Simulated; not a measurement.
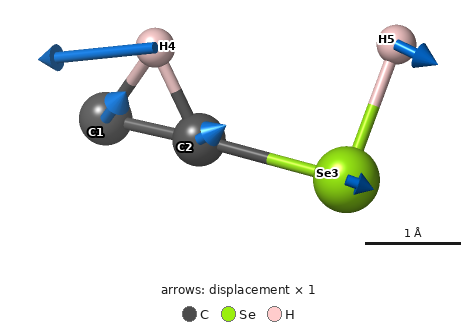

A relaxation of C2H2Se. The starting structure is drawn; blue arrows show the displacements, at their true length. The two geometries are superimposed by the best rigid fit.

A ball-and-stick model, seen at a tilt.

The run was meant to prepare an end point of a later path (hydrogen shift) calculation, from a guessed geometry; whether the relaxed structure still is that end point isn't judged here.

Level of theory: RKS PBE0-D4/def2-mTZVP. (no spin polarisation; force threshold 0.02 eV/Å; at most 50 steps)

Q: Which element moves most?

A: Hydrogen: up to 1.48 Å, against 0.55 Å for carbon.

Q: What did the optimiser do to the structure, and how much energy did it gain?

A: Over 18 accepted moves (19 points after the start) the energy falls by 251.0 kJ/mol. The largest force component goes from 7.9 to 0.0063 eV/Å. The line search rejected the trial step at point 16 of the run, counted from 0. H4 moves most after the best rigid fit: 1.48 Å. Largest moves by element: H 1.48 Å, C 0.55 Å, Se 0.31 Å. Some distances before and after: C2–H4 1.090 → 2.269 Å, C1–H4 1.225 → 1.065 Å, C2–Se3 1.870 → 1.828 Å, Se3–H5 1.521 → 1.479 Å. Bonds break, among them: C2–H4 (1.09 → 2.27 Å). Bond angles that change, for instance: C2–C1–H4 53.7° → 178.9°, C2–Se3–H5 92.1° → 94.7°, C1–C2–Se3 177.5° → 175.2°.

The PBE0-D4/def2-mTZVP relaxation behind this (5 atoms in its input) took 1.9 min (wall time) on one thread of Intel Xeon at 2.5 GHz (Skylake/Cascade Lake), with a peak memory of 0.16 GiB. Command: `dft run input.yaml --threads 1 --pin off --max-ram 2048MiB --backend cpu --events-out ev --progress --plain --runs-dir out`. The host was shared, so the time is rough. The program was a development build.
